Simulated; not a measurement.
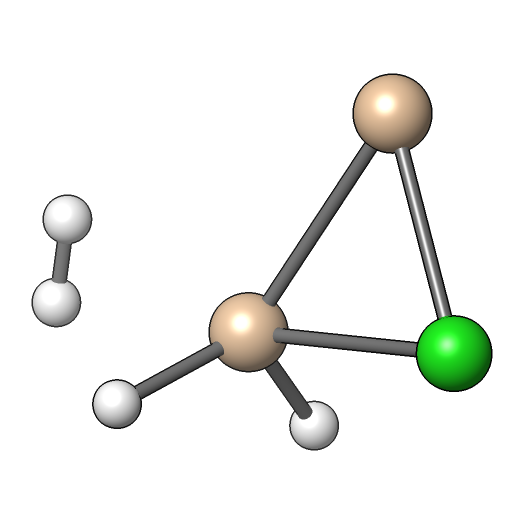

Figure made from data computed with an electronic-structure code.

A ball-and-stick model of a molecule. Colours: silicon light orange, chlorine green, hydrogen white.

The species has charge +1 and is a spin singlet.

**Which formula does it have?**

ClH₄Si₂⁺, 7 atoms: 1 chlorine, 4 hydrogen and 2 silicon. Judged by distances it falls into 2 fragments: ClH2Si2, H2.

**How many bonds of each kind are drawn?**

2 Cl–Si, 2 Si–H, 1 Si–Si, 1 H–H. Sticks follow a distance rule.

Run time: the PBE0-D4/def2-TZVP run behind this (7 atoms in its input) took 18 s on 2 threads of Arm Neoverse V2. The host was shared with other jobs. The program was a development build.
